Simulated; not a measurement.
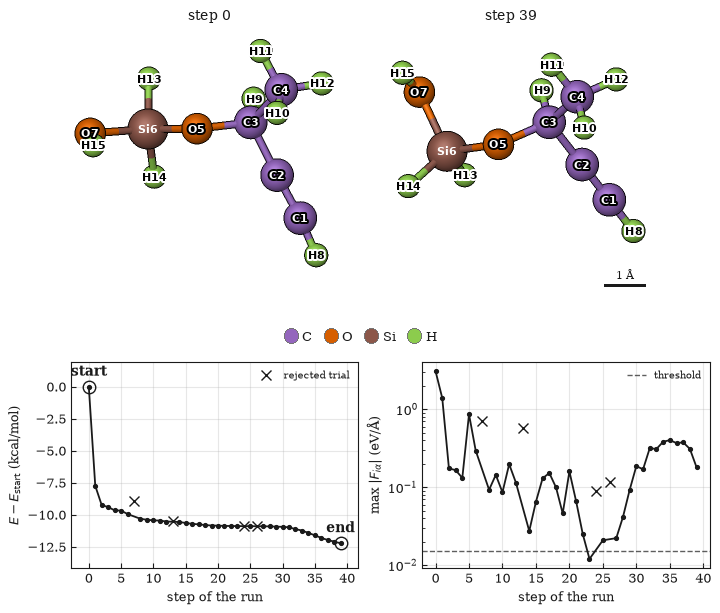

First and last geometry of a relaxation of C$_{4}$H$_{8}$O$_{2}$Si, with the history of the run. The picture is a ball-and-stick view, seen at a tilt.

The run was meant to prepare an end point of a later path (torsion) calculation, from a guessed geometry; whether the relaxed structure still is that end point isn't judged here.

Theory: RKS PBE-D4/6-31G*.

Input
```yaml
crystal:
  periodic: [false, false, false]
  atoms:
    - { symbol: C, position_ang: [-0.5932, -2.5334, 1.1592] }
    - { symbol: C, position_ang: [-0.1663, -1.6014, 0.4972] }
    - { symbol: C, position_ang: [0.386, -0.5014, -0.3147] }
    - { symbol: C, position_ang: [2.0155, -0.5147, -0.1892] }
    - { symbol: O, position_ang: [-0.0226, 0.7513, 0.1813] }
    - { symbol: Si, position_ang: [-1.371, 1.4779, -0.4669] }
    - { symbol: O, position_ang: [-1.5518, 2.9467, 0.2406] }
    - { symbol: H, position_ang: [-1.0298, -3.2569, 1.721] }
    - { symbol: H, position_ang: [0.1657, -0.615, -1.3192] }
    - { symbol: H, position_ang: [2.26402, -0.34946, 0.83778] }
    - { symbol: H, position_ang: [2.38776, 0.3157, -0.80246] }
    - { symbol: H, position_ang: [2.37178, -1.43753, -0.57505] }
    - { symbol: H, position_ang: [-1.2169, 1.6537, -1.937] }
    - { symbol: H, position_ang: [-2.5879, 0.6373, -0.1932] }
    - { symbol: H, position_ang: [-1.0616, 3.0565, 1.0497] }
basis:
  gaussian: { orbitals: "6-31G*" }
hamiltonian:
  xc: pbe
  dispersion: d4
relax:
  f_tol: 0.015
  max_steps: 40
```

Launched with:
```bash
dft run input.yaml --threads 2 --pin off --max-ram 3072MiB --backend cpu --events-out ev --progress --plain --runs-dir out
```

Question: Did the run converge, and what did it change?

Answer: The relaxation stopped without meeting its thresholds, so the last structure isn't shown to be converged. It used up its limit of 40 steps. The atom that moves furthest after the best rigid fit is H13 (2.44 Å). By element the largest moves are H 2.44 Å, O 1.57 Å, C 0.78 Å, Si 0.63 Å. Among the contacts that change: C3–C4 1.634 → 1.532 Å, C3–H9 1.035 → 1.111 Å, C1–H8 1.015 → 1.075 Å, Si6–O7 1.640 → 1.683 Å. Bond angles that change, for instance: O5–Si6–H14 109.9° → 102.9°, O7–Si6–H13 109.4° → 103.5°, C2–C1–H8 174.5° → 179.6°. Among other motions, groups turn about O5–Si6 by about 105°, Si6–O7 by about 50°. Over 35 accepted moves (39 points after the start) the energy falls by 12.2 kcal/mol. Largest force component: 3.1 eV/Å at the start, 0.18 eV/Å at the end. The line search rejected the trial steps at points 7, 13, 24, 26 of the run, counted from 0. The forces were under the threshold at step 23 (counted from 0), but the run went on from there.

Time and hardware: the PBE-D4/6-31G* relaxation behind this (15 atoms in its input) lasted 62 s of wall time on 2 threads of Intel Xeon 6975P-C (Granite Rapids), with a peak memory of 0.2 GiB. The host was shared, and the program was a development build.
